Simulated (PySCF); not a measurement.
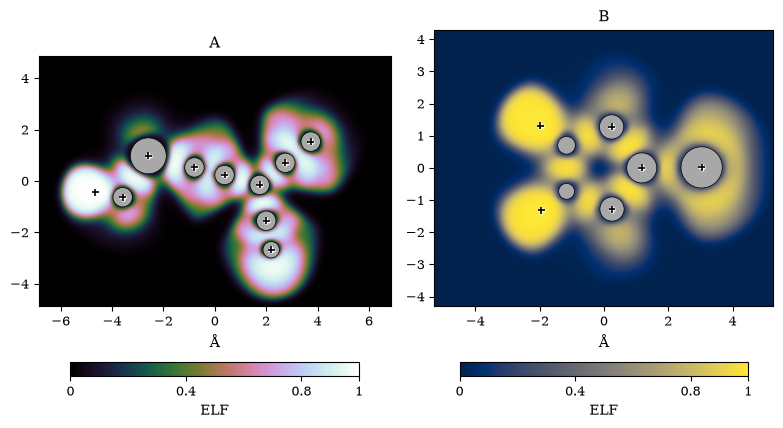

The electron localisation function of 2 systems, each on a plane through atoms (crosses mark nuclei in the plane; grey discs cover the cores).

Computed with wB97X-D/def2-SVPD, SCF density, gas phase in PySCF.

System 1: C7H7NSi, the plane of atoms C2, C3 and C6. Geometry: GFN2-xTB.

```xyz
16

C    -3.7273    1.5977    0.7935
C    -2.8013    0.9735    0.1520
C    -1.8647    0.3314   -0.5157
C    -2.1560   -0.2454   -1.7796
N    -2.3770   -0.7166   -2.7999
C    -0.5349    0.1671   -0.0451
C     0.6023    0.0079    0.3299
Si    2.3475   -0.2321    0.8982
C     3.2390   -1.2851   -0.4022
H    -4.3780    1.0907    1.4891
H    -3.8955    2.6559    0.6654
H     2.9611    1.0961    1.0234
H     2.3061   -0.9183    2.1953
H     3.2420   -0.7974   -1.3732
H     4.2727   -1.4651   -0.1200
H     2.7564   -2.2511   -0.5225
```

System 2: C4H7BBrF, the plane of atoms Br6, B5 and C7. Geometry: GFN2-xTB.

```xyz
14

F     1.6749    0.4334   -1.1963
C     0.6190   -0.4327   -0.9590
C    -0.6887    0.3620   -0.9725
C    -0.8085    0.9974    0.4256
B    -0.0147    0.0144    1.3712
Br   -0.0009    0.0446    3.2331
C     0.7670   -1.0124    0.4557
H     0.6756   -1.1828   -1.7549
H    -1.5137   -0.3303   -1.1439
H    -0.6823    1.0989   -1.7743
H    -1.8476    1.1984    0.6911
H    -0.3095    1.9729    0.4212
H     0.3068   -2.0040    0.4853
H     1.8220   -1.1603    0.6956
```

**Which map belongs to which system?**

Panel A is system 1, C7H7NSi: the plane holds C, N, Si and H. C–N (1.15 Å): the ELF peaks at about 0.85 between the atoms; a multiple bond. Panel B is system 2, C4H7BBrF: the plane holds C, B, Br and H. C–B (1.58 Å): the ELF peaks at about 1 between the atoms, as expected for a shared electron pair.

Of two timed runs behind this (TDDFT wB97X-D/def2-SVPD; inputs of 14 to 16 atoms), the shorter needed 61 s of wall time and the longer 82 s, on one thread of Arm Neoverse V2. The hosts were shared with other jobs, which can slow a run.
